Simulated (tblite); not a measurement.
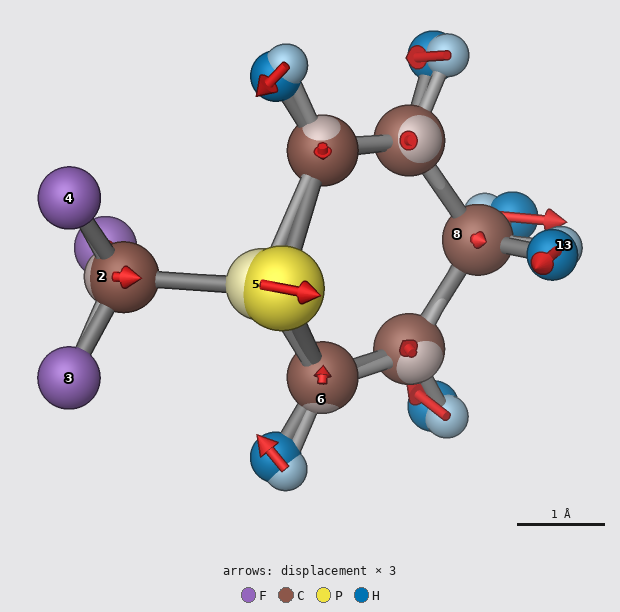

This is a relaxation of C6H6F3P. The starting structure is drawn faded, the final one solid; red arrows show the displacements, 3 times their true length. The two geometries are superimposed by the best rigid fit.

Style: ball-and-stick. Shown at a tilt.

The calculation used GFN2-xTB geometry optimisation, gas phase (tblite). 

### What did the optimiser do to the structure, and how much energy did it gain?

The atom that moves furthest after the best rigid fit is an H atom (0.35 Å). Largest moves by element: H 0.35 Å, P 0.27 Å, C 0.13 Å, F 0.07 Å. Some distances before and after: C–P 1.761 → 1.897 Å, C–P 1.846 → 1.812 Å, C–H 1.104 → 1.092 Å, C–F 1.329 → 1.341 Å. Bond angles that change, for instance: C–P–C 105.0° → 95.4°, C–P–C 103.9° → 95.5°, F–C–F 112.6° → 106.6°. The energy falls by 15.2 kcal/mol in 62 geometry steps.

The GFN2-xTB geometry optimisation behind this (16 atoms in its input) needed 0.68 s of wall time on one thread of AMD EPYC 7R43, with a peak memory of 0.18 GiB. The host was shared with other jobs.
